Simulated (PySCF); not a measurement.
Input

```
{"job": {"kind": "uv", "xc": "wB97X-D", "basis": "def2-SVPD", "nstates": 8, "ntriplets": 3}, "charge": 0, "multiplicity": 1}
O     -0.444697     1.213441    -0.846457
P     -0.400420    -0.001614    -0.042495
O      1.097579    -0.385283     0.360280
H     -1.050451     0.046345     1.179063
H     -0.867575    -1.156227    -0.647590
H      1.668688     0.285328    -0.024375
```

Command:

```sh
OMP_NUM_THREADS=1 python probes_run.py task.json out
```

Geometry: GFN2-xTB.

Theory: PySCF 2.14.0, wB97X-D/def2-SVPD, SCF density, gas phase.

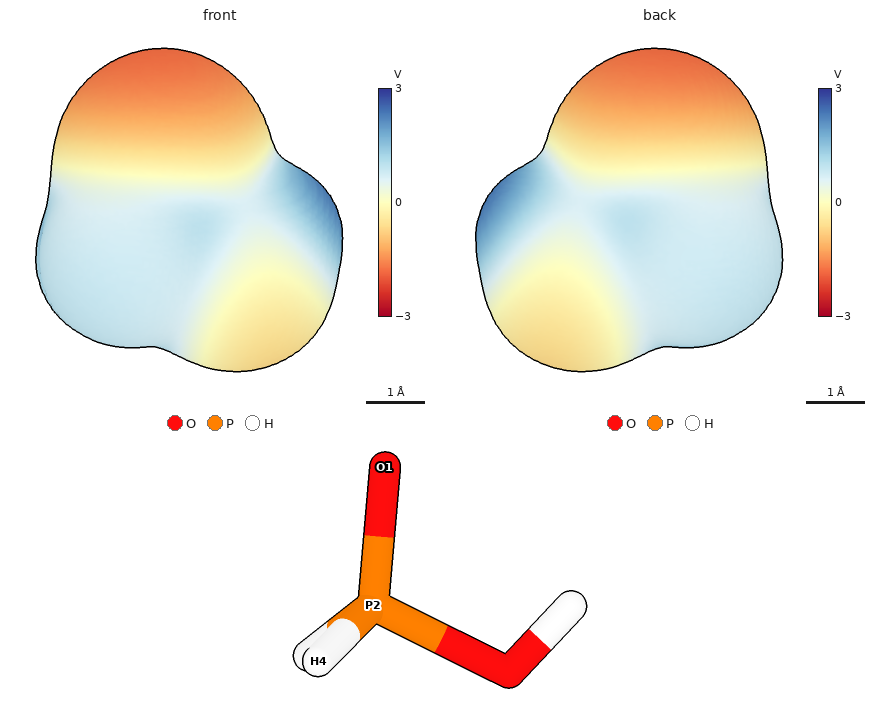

H$_{3}$O$_{2}$P (SMILES O=[PH2]O). The molecular electrostatic potential painted on the density surface at 0.001 e/bohr³, seen from the front and from behind; red is negative and blue positive. The bare structure is drawn below in the same view.

Question: Describe the electrostatic potential map.

Answer: The most negative region (about −1.8 V) lies over O1, the most positive (about +2.3 V) over H6. O1 is a likely acceptor of a hydrogen bond.

Question: What dipole moment does the calculation give?

Answer: Its dipole moment is 2.33 D.

Cost: the TDDFT wB97X-D/def2-SVPD run behind this (6 atoms in its input) took 5.2 s of wall time on one thread of Arm Neoverse V1, with a peak memory of 0.39 GiB. The host was shared with other jobs.
